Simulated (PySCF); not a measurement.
# C₂H₉NSSi: core binding energies at several levels of theory

Aim: compute the core binding energies of C₂H₉NSSi (`CN[SiH2]SC`) at several levels, and see how far they spread and what each costs.

Programs: PySCF 2.14.0, with density-fitted response routines of our own. Each step states its level of theory. These are calculated values for one molecule in the gas phase, unless marked as measured. Atoms count from 0, in the outputs and in this text.

## 1. The starting structure

14 atoms, charge 0, multiplicity 1; geometry from: GFN2-xTB. The atoms were then displaced at random by about 0.01 Å, so the start is not that level's minimum.

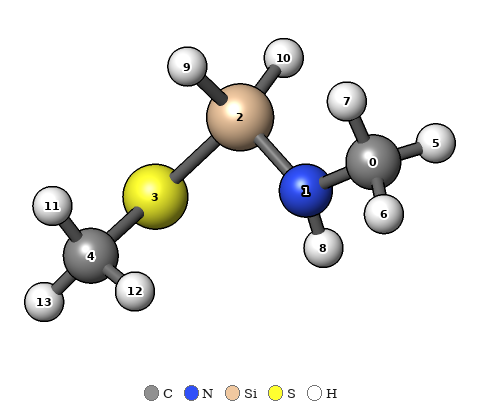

As it starts; carbon grey, nitrogen blue, silicon light orange, sulfur yellow, hydrogen white, atoms numbered.

## 2. Geometry optimisation at PBE0-D3(BJ)/def2-SVP

Job settings and geometry (Å):

```
{"job": {"xc": "PBE0", "basis": "def2-SVP", "d3": "d3bj", "grid": 1, "shake": 0.01, "kind": "geom"}, "charge": 0, "multiplicity": 1}
C      2.181720    -0.698830     0.534740
N      0.871930    -0.484560    -0.104240
Si     0.200850     1.067430    -0.431490
S     -1.682370     0.729900    -1.280790
C     -2.537340    -0.115540     0.106350
H      2.986820    -0.608720    -0.183570
H      2.204430    -1.648450     1.022840
H      2.317010     0.108100     1.274160
H      0.657570    -1.223950    -0.725310
H      0.063410     1.728050     0.880580
H      0.871340     1.922940    -1.395300
H     -2.597710     0.575680     0.964010
H     -2.000320    -0.984430     0.383440
H     -3.544500    -0.382680    -0.213080
```

Run with:

```console
$ OMP_NUM_THREADS=1 python probes_run.py task.json out
```

The driver reads the jobs from task.json and runs them one after another.

What it wrote:

```text
step   0  E = -823.36482119  max force = 0.032167
step   1  E = -823.37152062  max force = 0.007068
step   2  E = -823.37198573  max force = 0.001661
step   3  E = -823.37215896  max force = 0.001785
step   4  E = -823.37234126  max force = 0.003857
step   5  E = -823.37256223  max force = 0.003238
step   6  E = -823.37272298  max force = 0.001622
step   7  E = -823.37274729  max force = 0.000645
step   8  E = -823.37276486  max force = 0.000400
step   9  E = -823.37278409  max force = 0.000764
step  10  E = -823.37281147  max force = 0.000709
step  11  E = -823.37282847  max force = 0.000303
step  12  E = -823.37283364  max force = 0.000099
optimisation converged
```

Wall time 2.1 min (1 thread of Arm Neoverse N1, shared host); peak memory 0.52 GiB.

The steps of the relaxation:

```csv
step,energy from step 0 (eV),largest force component (eV/Å)
0,0.0000,1.6541
1,-0.1823,0.3635
2,-0.1950,0.0854
3,-0.1997,0.0918
4,-0.2046,0.1983
5,-0.2106,0.1665
6,-0.2150,0.0834
7,-0.2157,0.0332
8,-0.2162,0.0206
9,-0.2167,0.0393
10,-0.2174,0.0365
11,-0.2179,0.0156
12,-0.2180,0.0051
```

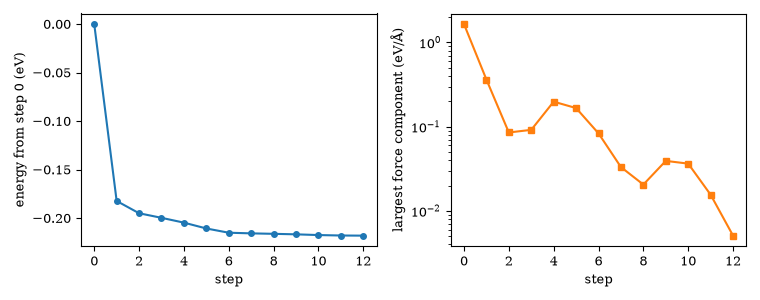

Energy and force, step by step.

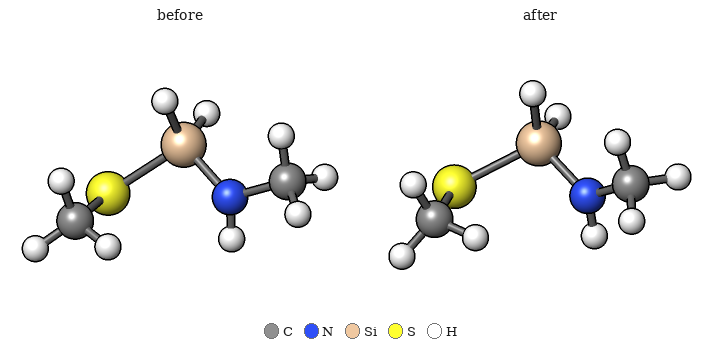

Before and after, at one scale.

Distances of close pairs at the start and the end, largest changes first:

```csv
bond,before (Å),after (Å),change (Å)
Si2–S3,2.093,2.139,+0.045
Si2–H10,1.453,1.497,+0.044
C4–H12,1.058,1.099,+0.041
C0–H6,1.068,1.104,+0.036
C0–N1,1.473,1.443,-0.030
N1–H8,0.989,1.015,+0.025
C0–H5,1.083,1.106,+0.024
Si2–H9,1.475,1.496,+0.020
```

The final coordinates are the input of the step that follows.

```csv
at the end point,value
point group (found at 0.08 Å tolerance),C1
"rotational constants (GHz, main isotopes)","5.553, 1.690, 1.417"
dipole moment (D),2.38
```

## 3. Core holes by ΔSCF: SCAN, X2C

Job settings and geometry (Å):

```
{"job": {"kind": "xps"}, "charge": 0, "multiplicity": 1}
C      1.816000    -0.574103     0.572142
N      0.832876    -0.247806    -0.432464
Si     0.111718     1.298543    -0.696281
S     -1.927072     1.056618    -1.295088
C     -2.534998     0.022484     0.077650
H      2.853807    -0.591298     0.188987
H      1.615231    -1.555411     1.035528
H      1.783775     0.173820     1.379540
H      0.738221    -0.941665    -1.166614
H      0.280944     2.024791     0.600512
H      0.673129     2.132172    -1.805720
H     -2.781850     0.636467     0.955302
H     -1.781053    -0.729168     0.350069
H     -3.443500    -0.486315    -0.271052
```

Method: delta-SCF UKS SCAN, pcX-2 on the ionised atom, pcseg-1 elsewhere, spin-free X2C.

What it wrote:

```text
ground state, core basis on atom 0 (C), 154 functions
  cycle   1  E = -825.52944895  |g| = 4.93e-01
  cycle   2  E = -825.45347673  |g| = 7.35e-01
  cycle   3  E = -825.58896834  |g| = 1.01e-01
  cycle   4  E = -825.59142506  |g| = 3.61e-02
  cycle   5  E = -825.59175293  |g| = 1.18e-02
  cycle   6  E = -825.59179210  |g| = 2.68e-03
  cycle   7  E = -825.59179464  |g| = 9.51e-04
  cycle   8  E = -825.59179541  |g| = 3.53e-04
  E(ground) = -825.64517231 Eh
hole in C 1s of atom 0
  cycle   1  E = -814.31634192  |g| = 1.50e+00
  cycle   2  E = -811.72242101  |g| = 2.44e+00
  cycle   3  E = -814.46015684  |g| = 8.34e-01
  cycle   4  E = -814.80874737  |g| = 3.80e-01
  cycle   5  E = -814.86405994  |g| = 1.29e-01
  cycle   6  E = -814.87023678  |g| = 4.04e-02
  cycle   7  E = -814.87112215  |g| = 1.16e-02
  cycle   8  E = -814.87120215  |g| = 5.96e-03
  cycle   9  E = -814.87122877  |g| = 1.81e-03
  cycle  10  E = -814.87123266  |g| = 7.43e-04
  cycle  11  E = -814.87123362  |g| = 2.22e-04
  E(ion) = -814.92348651 Eh   <S^2> = 0.7708   hole on atom = 1.000   binding energy = 291.752 eV
ground state, core basis on atom 1 (N), 154 functions
  cycle   1  E = -825.60617090  |g| = 7.43e-02
  cycle   2  E = -825.60612546  |g| = 2.55e-02
  cycle   3  E = -825.60610802  |g| = 2.76e-02
  cycle   4  E = -825.60626720  |g| = 4.47e-03
  cycle   5  E = -825.60627496  |g| = 5.99e-04
  cycle   6  E = -825.60627449  |g| = 1.29e-04
  E(ground) = -825.65834723 Eh
hole in N 1s of atom 1
  cycle   1  E = -810.03008189  |g| = 1.87e+00
  cycle   2  E = -808.34931905  |g| = 2.47e+00
  cycle   3  E = -810.54642232  |g| = 5.69e-01
  cycle   4  E = -810.63179955  |g| = 3.96e-01
  cycle   5  E = -810.73640815  |g| = 1.02e-01
  cycle   6  E = -810.74221588  |g| = 2.08e-02
  cycle   7  E = -810.74248404  |g| = 7.55e-03
  cycle   8  E = -810.74252024  |g| = 2.04e-03
  cycle   9  E = -810.74252307  |g| = 1.34e-03
  cycle  10  E = -810.74252365  |g| = 3.93e-04
  E(ion) = -810.79353105 Eh   <S^2> = 0.7647   hole on atom = 1.000   binding energy = 404.492 eV
ground state, core basis on atom 2 (Si), 165 functions
  cycle   1  E = -825.69084555  |g| = 2.88e-01
  cycle   2  E = -825.69082158  |g| = 4.65e-02
  cycle   3  E = -825.69065034  |g| = 4.43e-02
  cycle   4  E = -825.69107946  |g| = 1.01e-02
  cycle   5  E = -825.69111116  |g| = 1.85e-03
  cycle   6  E = -825.69111349  |g| = 3.04e-04
  E(ground) = -825.70382089 Eh
hole in Si 1s of atom 2
  cycle   1  E = -756.74924020  |g| = 4.35e+00
  cycle   2  E = -756.31995715  |g| = 2.37e+00
  cycle   3  E = -756.99008436  |g| = 1.07e+00
  cycle   4  E = -757.72120038  |g| = 3.71e-01
  cycle   5  E = -757.80337559  |g| = 1.15e-01
  cycle   6  E = -757.80932880  |g| = 6.88e-02
  cycle   7  E = -757.81172120  |g| = 2.49e-02
  cycle   8  E = -757.81201775  |g| = 5.67e-03
  cycle   9  E = -757.81203513  |g| = 1.69e-03
  cycle  10  E = -757.81203601  |g| = 4.83e-04
  E(ion) = -757.83347470 Eh   <S^2> = 0.7523   hole on atom = 1.000   binding energy = 1846.846 eV
hole in Si 2p of atom 2
  cycle   1  E = -821.41256898  |g| = 1.24e+00
  cycle   2  E = -820.92677255  |g| = 1.37e+00
  cycle   3  E = -821.60489392  |g| = 4.43e-01
  cycle   4  E = -821.73339472  |g| = 1.22e-01
  cycle   5  E = -821.74172765  |g| = 4.94e-02
  cycle   6  E = -821.74301027  |g| = 2.24e-02
  cycle   7  E = -821.74325579  |g| = 6.13e-03
  cycle   8  E = -821.74327313  |g| = 1.76e-03
  cycle   9  E = -821.74327590  |g| = 3.95e-04
  E(ion) = -821.76736900 Eh   <S^2> = 0.7518   hole on atom = 1.003   binding energy = 107.116 eV
  2p3/2 = 106.929 eV   2p1/2 = 107.554 eV
ground state, core basis on atom 3 (S), 165 functions
  cycle   1  E = -825.73908318  |g| = 4.06e-01
  cycle   2  E = -825.73893415  |g| = 4.70e-02
  cycle   3  E = -825.73832230  |g| = 6.50e-02
  cycle   4  E = -825.73957079  |g| = 6.63e-03
  cycle   5  E = -825.73957586  |g| = 3.38e-03
  cycle   6  E = -825.73958035  |g| = 4.29e-04
  E(ground) = -825.77961368 Eh
hole in S 1s of atom 3
  cycle   1  E = -733.51805610  |g| = 5.08e+00
  cycle   2  E = -732.14794138  |g| = 2.57e+00
  cycle   3  E = -724.15436094  |g| = 3.23e+00
  cycle   4  E = -734.69731430  |g| = 3.19e-01
  cycle   5  E = -734.71773395  |g| = 2.18e-01
  cycle   6  E = -734.74121204  |g| = 5.34e-02
  cycle   7  E = -734.74260993  |g| = 2.34e-02
  cycle   8  E = -734.74284559  |g| = 9.35e-03
  cycle   9  E = -734.74289058  |g| = 1.70e-03
  cycle  10  E = -734.74289250  |g| = 6.59e-04
  cycle  11  E = -734.74289203  |g| = 1.82e-04
  E(ion) = -734.77461137 Eh   <S^2> = 0.7515   hole on atom = 1.000   binding energy = 2476.372 eV
hole in S 2p of atom 3
  cycle   1  E = -819.07737401  |g| = 1.53e+00
  cycle   2  E = -817.39896839  |g| = 1.81e+00
  cycle   3  E = -818.95316374  |g| = 1.00e+00
  cycle   4  E = -819.49446724  |g| = 2.10e-01
  cycle   5  E = -819.51943247  |g| = 1.24e-01
  cycle   6  E = -819.52669914  |g| = 2.78e-02
  cycle   7  E = -819.52702917  |g| = 1.04e-02
  cycle   8  E = -819.52708740  |g| = 2.17e-03
  cycle   9  E = -819.52708878  |g| = 1.02e-03
  cycle  10  E = -819.52708956  |g| = 5.99e-04
  cycle  11  E = -819.52709132  |g| = 3.71e-04
  E(ion) = -819.57449731 Eh   <S^2> = 0.7534   hole on atom = 1.001   binding energy = 168.850 eV
  2p3/2 = 168.586 eV   2p1/2 = 169.831 eV
ground state, core basis on atom 4 (C), 154 functions
  cycle   1  E = -825.59165838  |g| = 6.27e-02
  cycle   2  E = -825.59127656  |g| = 4.68e-02
  cycle   3  E = -825.59169207  |g| = 2.73e-02
  cycle   4  E = -825.59190633  |g| = 4.28e-03
  cycle   5  E = -825.59190761  |g| = 5.08e-04
  cycle   6  E = -825.59190707  |g| = 9.80e-05
  E(ground) = -825.64566059 Eh
hole in C 1s of atom 4
  cycle   1  E = -814.31782130  |g| = 1.50e+00
  cycle   2  E = -812.20960345  |g| = 2.24e+00
  cycle   3  E = -814.44475357  |g| = 8.71e-01
  cycle   4  E = -814.83272183  |g| = 3.52e-01
  cycle   5  E = -814.88424483  |g| = 1.26e-01
  cycle   6  E = -814.89049338  |g| = 4.23e-02
  cycle   7  E = -814.89143160  |g| = 8.78e-03
  cycle   8  E = -814.89148388  |g| = 3.94e-03
  cycle   9  E = -814.89149438  |g| = 1.59e-03
  cycle  10  E = -814.89149845  |g| = 7.66e-04
  cycle  11  E = -814.89150125  |g| = 3.27e-04
  E(ion) = -814.94607051 Eh   <S^2> = 0.7749   hole on atom = 1.000   binding energy = 291.151 eV
```

Run time: 81 s. Hardware: 1 thread of Arm Neoverse N1, shared host; peak memory 0.62 GiB.

Binding energies by hole, beside the orbital energy of the ground state; the difference holds orbital relaxation and, for a density functional, its self-interaction error:

```csv
hole,stands for,environment,ΔSCF (eV; 2p as the shell's mean),−ε (eV),⟨S²⟩
C1s on C0,C0,methyl carbon bonded to N,291.75,274.5,0.771
N1s on N1,N1,"nitrogen bonded to C, Si, H",404.49,385.7,0.765
Si1s on Si2,Si2,"silicon bonded to N, S, 2 H",1846.85,1793.8,0.752
Si2p on Si2,Si2,"silicon bonded to N, S, 2 H",107.14,96.5,0.752
S1s on S3,S3,"sulfur bonded to C, Si",2476.37,2414.5,0.751
S2p on S3,S3,"sulfur bonded to C, Si",169.00,157.6,0.753
C1s on C4,C4,methyl carbon bonded to S,291.15,274.4,0.775
```

With the spin-orbit splitting: Si2 2p3/2 106.93, 2p1/2 107.55 eV; S3 2p3/2 168.59, 2p1/2 169.83 eV. The table gives each 2p level as the mean over the whole 2p shell (two parts 2p3/2, one part 2p1/2), which differs a little from the single hole in the log.

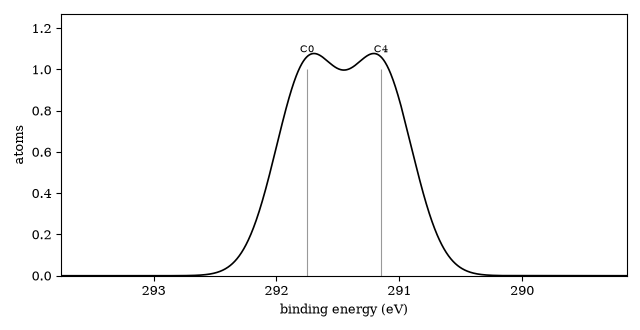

The C1s photoelectron lines, weighted by the number of atoms. Lines are broadened to a width of 0.60 eV (Gaussian).

## 4. Core-electron binding energies: B3LYP, X2C

Same as in step 3 but for these lines:

```diff
@@ -1,2 +1,2 @@
-{"job": {"kind": "xps"}, "charge": 0, "multiplicity": 1}
+{"job": {"kind": "xps", "xc": "B3LYP"}, "charge": 0, "multiplicity": 1}
 C      1.816000    -0.574103     0.572142
```

Method: delta-SCF UKS B3LYP, pcX-2 on the ionised atom, pcseg-1 elsewhere, spin-free X2C.

What it wrote:

```text
ground state, core basis on atom 0 (C), 154 functions
  cycle   1  E = -825.65209575  |g| = 4.08e-01
  cycle   2  E = -825.62076389  |g| = 5.55e-01
  cycle   3  E = -825.69366459  |g| = 7.35e-02
  cycle   4  E = -825.69483873  |g| = 2.69e-02
  cycle   5  E = -825.69503420  |g| = 5.84e-03
  cycle   6  E = -825.69504435  |g| = 1.19e-03
  cycle   7  E = -825.69504211  |g| = 4.24e-04
  E(ground) = -825.69477445 Eh
hole in C 1s of atom 0
  cycle   1  E = -814.42289162  |g| = 1.51e+00
  cycle   2  E = -812.37618047  |g| = 2.35e+00
  cycle   3  E = -814.72639021  |g| = 6.51e-01
  cycle   4  E = -814.92094425  |g| = 3.39e-01
  cycle   5  E = -814.96719561  |g| = 8.64e-02
  cycle   6  E = -814.97019906  |g| = 2.54e-02
  cycle   7  E = -814.97055402  |g| = 5.44e-03
  cycle   8  E = -814.97057403  |g| = 2.26e-03
  cycle   9  E = -814.97057743  |g| = 6.17e-04
  cycle  10  E = -814.97057886  |g| = 2.15e-04
  E(ion) = -814.97035758 Eh   <S^2> = 0.7603   hole on atom = 1.000   binding energy = 291.826 eV
ground state, core basis on atom 1 (N), 154 functions
  cycle   1  E = -825.70802163  |g| = 5.37e-02
  cycle   2  E = -825.70791912  |g| = 2.92e-02
  cycle   3  E = -825.70794956  |g| = 2.68e-02
  cycle   4  E = -825.70809704  |g| = 1.36e-03
  cycle   5  E = -825.70809829  |g| = 2.25e-04
  E(ground) = -825.70788821 Eh
hole in N 1s of atom 1
  cycle   1  E = -810.14204430  |g| = 1.88e+00
  cycle   2  E = -809.37164051  |g| = 2.15e+00
  cycle   3  E = -810.78225135  |g| = 3.69e-01
  cycle   4  E = -810.82226914  |g| = 1.88e-01
  cycle   5  E = -810.84590261  |g| = 4.26e-02
  cycle   6  E = -810.84691639  |g| = 4.68e-03
  cycle   7  E = -810.84692940  |g| = 2.13e-03
  cycle   8  E = -810.84693297  |g| = 5.99e-04
  cycle   9  E = -810.84693304  |g| = 2.79e-04
  E(ion) = -810.84677943 Eh   <S^2> = 0.7587   hole on atom = 1.000   binding energy = 404.391 eV
ground state, core basis on atom 2 (Si), 165 functions
  cycle   1  E = -825.76656616  |g| = 1.67e-01
  cycle   2  E = -825.76657952  |g| = 4.86e-02
  cycle   3  E = -825.76663021  |g| = 3.66e-02
  cycle   4  E = -825.76689511  |g| = 9.40e-03
  cycle   5  E = -825.76691330  |g| = 1.58e-03
  cycle   6  E = -825.76691271  |g| = 1.65e-04
  E(ground) = -825.76682239 Eh
hole in Si 1s of atom 2
  cycle   1  E = -756.86260542  |g| = 4.39e+00
  cycle   2  E = -756.82031211  |g| = 2.20e+00
  cycle   3  E = -757.44933033  |g| = 8.77e-01
  cycle   4  E = -757.87997501  |g| = 3.16e-01
  cycle   5  E = -757.94248967  |g| = 6.54e-02
  cycle   6  E = -757.94482216  |g| = 2.30e-02
  cycle   7  E = -757.94511065  |g| = 7.79e-03
  cycle   8  E = -757.94513813  |g| = 2.60e-03
  cycle   9  E = -757.94514074  |g| = 5.38e-04
  cycle  10  E = -757.94514177  |g| = 2.36e-04
  E(ion) = -757.94505577 Eh   <S^2> = 0.7518   hole on atom = 1.000   binding energy = 1845.524 eV
hole in Si 2p of atom 2
  cycle   1  E = -821.49550996  |g| = 1.23e+00
  cycle   2  E = -821.26654074  |g| = 1.20e+00
  cycle   3  E = -821.76039173  |g| = 3.22e-01
  cycle   4  E = -821.82594078  |g| = 8.30e-02
  cycle   5  E = -821.83000207  |g| = 2.55e-02
  cycle   6  E = -821.83039307  |g| = 4.24e-03
  cycle   7  E = -821.83040272  |g| = 1.27e-03
  cycle   8  E = -821.83040352  |g| = 5.30e-04
  cycle   9  E = -821.83040432  |g| = 1.47e-04
  E(ion) = -821.83032108 Eh   <S^2> = 0.7520   hole on atom = 1.002   binding energy = 107.118 eV
  2p3/2 = 106.938 eV   2p1/2 = 107.559 eV
ground state, core basis on atom 3 (S), 165 functions
  cycle   1  E = -825.83018255  |g| = 2.23e-01
  cycle   2  E = -825.83029488  |g| = 4.09e-02
  cycle   3  E = -825.83033415  |g| = 2.92e-02
  cycle   4  E = -825.83050650  |g| = 7.71e-03
  cycle   5  E = -825.83051852  |g| = 2.01e-03
  cycle   6  E = -825.83051908  |g| = 1.23e-04
  E(ground) = -825.83043161 Eh
hole in S 1s of atom 3
  cycle   1  E = -733.69117181  |g| = 5.14e+00
  cycle   2  E = -732.55992635  |g| = 2.56e+00
  cycle   3  E = -726.77452993  |g| = 3.12e+00
  cycle   4  E = -734.85702696  |g| = 3.12e-01
  cycle   5  E = -734.88272760  |g| = 1.97e-01
  cycle   6  E = -734.90185108  |g| = 4.49e-02
  cycle   7  E = -734.90291906  |g| = 1.63e-02
  cycle   8  E = -734.90303709  |g| = 5.79e-03
  cycle   9  E = -734.90305395  |g| = 9.81e-04
  cycle  10  E = -734.90305447  |g| = 3.50e-04
  E(ion) = -734.90295330 Eh   <S^2> = 0.7515   hole on atom = 1.000   binding energy = 2474.263 eV
hole in S 2p of atom 3
  cycle   1  E = -819.19698956  |g| = 1.52e+00
  cycle   2  E = -818.55427777  |g| = 1.58e+00
  cycle   3  E = -819.45170679  |g| = 5.87e-01
  cycle   4  E = -819.62176196  |g| = 1.67e-01
  cycle   5  E = -819.63147637  |g| = 7.70e-02
  cycle   6  E = -819.63433258  |g| = 1.33e-02
  cycle   7  E = -819.63441375  |g| = 4.10e-03
  cycle   8  E = -819.63442418  |g| = 7.99e-04
  cycle   9  E = -819.63442496  |g| = 3.65e-04
  E(ion) = -819.63431698 Eh   <S^2> = 0.7519   hole on atom = 1.001   binding energy = 168.605 eV
  2p3/2 = 168.297 eV   2p1/2 = 169.526 eV
ground state, core basis on atom 4 (C), 154 functions
  cycle   1  E = -825.69515195  |g| = 4.21e-02
  cycle   2  E = -825.69513426  |g| = 1.58e-02
  cycle   3  E = -825.69513724  |g| = 1.51e-02
  cycle   4  E = -825.69520101  |g| = 1.20e-03
  cycle   5  E = -825.69520224  |g| = 2.37e-04
  E(ground) = -825.69494609 Eh
hole in C 1s of atom 4
  cycle   1  E = -814.42854149  |g| = 1.51e+00
  cycle   2  E = -813.43611937  |g| = 1.98e+00
  cycle   3  E = -814.91723532  |g| = 3.88e-01
  cycle   4  E = -814.96200722  |g| = 2.60e-01
  cycle   5  E = -814.99176576  |g| = 7.08e-02
  cycle   6  E = -814.99402347  |g| = 1.23e-02
  cycle   7  E = -814.99411536  |g| = 2.83e-03
  cycle   8  E = -814.99412335  |g| = 1.35e-03
  cycle   9  E = -814.99412642  |g| = 4.79e-04
  E(ion) = -814.99380789 Eh   <S^2> = 0.7620   hole on atom = 1.000   binding energy = 291.193 eV
```

Run time: 1.8 min. Hardware: 1 thread of Arm Neoverse N1, shared host; peak memory 0.8 GiB.

Binding energies by hole, beside the orbital energy of the ground state; the difference holds orbital relaxation and, for a density functional, its self-interaction error:

```csv
hole,stands for,environment,ΔSCF (eV; 2p as the shell's mean),−ε (eV),⟨S²⟩
C1s on C0,C0,methyl carbon bonded to N,291.83,277.8,0.760
N1s on N1,N1,"nitrogen bonded to C, Si, H",404.39,389.4,0.759
Si1s on Si2,Si2,"silicon bonded to N, S, 2 H",1845.52,1803.3,0.752
Si2p on Si2,Si2,"silicon bonded to N, S, 2 H",107.15,99.2,0.752
S1s on S3,S3,"sulfur bonded to C, Si",2474.26,2424.6,0.752
S2p on S3,S3,"sulfur bonded to C, Si",168.71,159.8,0.752
C1s on C4,C4,methyl carbon bonded to S,291.19,277.7,0.762
```

With the spin-orbit splitting: Si2 2p3/2 106.94, 2p1/2 107.56 eV; S3 2p3/2 168.30, 2p1/2 169.53 eV. The table gives each 2p level as the mean over the whole 2p shell (two parts 2p3/2, one part 2p1/2), which differs a little from the single hole in the log.

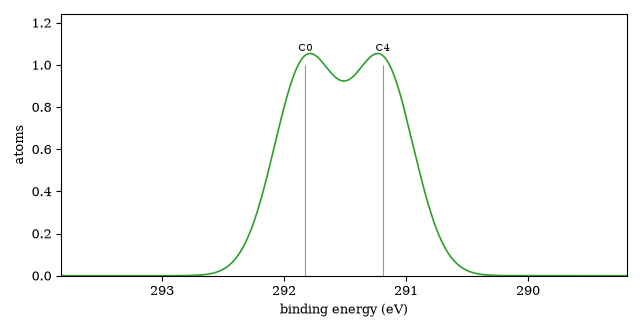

The C1s photoelectron lines, weighted by the number of atoms. Lines are broadened to a width of 0.60 eV (Gaussian).

[end of part 1 of 4]
